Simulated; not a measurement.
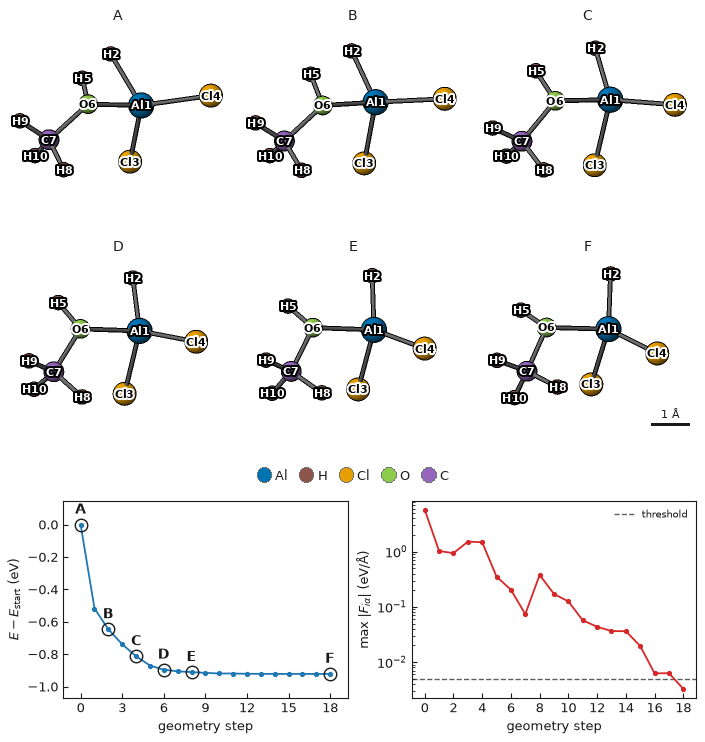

Frames of a relaxation of CH$_{5}$AlCl$_{2}$O (started from a transition state, displaced along its imaginary mode), marked on the history of the run. A ball-and-stick model, seen at a tilt.

The calculation used RKS PBE0-D4/def2-TZVP. Set-up: force threshold 0.005 eV/Å; at most 200 steps.

### Describe the path.

After 18 geometry steps the energy has fallen by 0.921 eV. Largest force component: 5.7 eV/Å at the start, 0.0033 eV/Å at the end. The largest move after the best rigid fit is that of Cl4, 1.12 Å. By element the largest moves are Cl 1.12 Å, H 0.90 Å, O 0.48 Å, Al 0.23 Å, C 0.22 Å. Among the contacts that change: Al1–H2 1.649 → 1.575 Å, Al1–O6 1.870 → 1.942 Å, H5–O6 0.896 → 0.964 Å, Al1–Cl4 2.084 → 2.119 Å. Among the angles between lasting bonds that change: Al1–O6–H5 76.3° → 112.4°, H2–Al1–O6 74.3° → 99.9°, Cl4–Al1–O6 115.3° → 100.2°. Cost: 48 s on 8 threads of Arm Neoverse V1 (shared host). From step 0 to 2: H2 moves most (0.26 Å), energy −0.646 eV. From step 2 to 4: H2 moves most (0.33 Å), energy −0.167 eV. From step 4 to 6: Cl4 moves most (0.36 Å), energy −0.083 eV. From step 6 to 8: Cl4 moves most (0.29 Å), energy −0.015 eV. From step 8 to 18: H8 moves most (0.25 Å), energy −0.011 eV.

| step | E − E(0), eV | largest force component, eV/Å |
| --- | --- | --- |
| 0 | 0.0000 | 5.7346 |
| 1 | -0.5176 | 1.0247 |
| 2 | -0.6458 | 0.9392 |
| 3 | -0.7380 | 1.5127 |
| 4 | -0.8125 | 1.4789 |
| 5 | -0.8694 | 0.3525 |
| 6 | -0.8955 | 0.2039 |
| 7 | -0.9051 | 0.0739 |
| 8 | -0.9101 | 0.3789 |
| 9 | -0.9147 | 0.1706 |
| 10 | -0.9186 | 0.1254 |
| 11 | -0.9188 | 0.0571 |
| 12 | -0.9205 | 0.0436 |
| 13 | -0.9209 | 0.0365 |
| 14 | -0.9212 | 0.0363 |
| 15 | -0.9213 | 0.0196 |
| 16 | -0.9214 | 0.0063 |
| 17 | -0.9214 | 0.0063 |
| 18 | -0.9214 | 0.0033 |
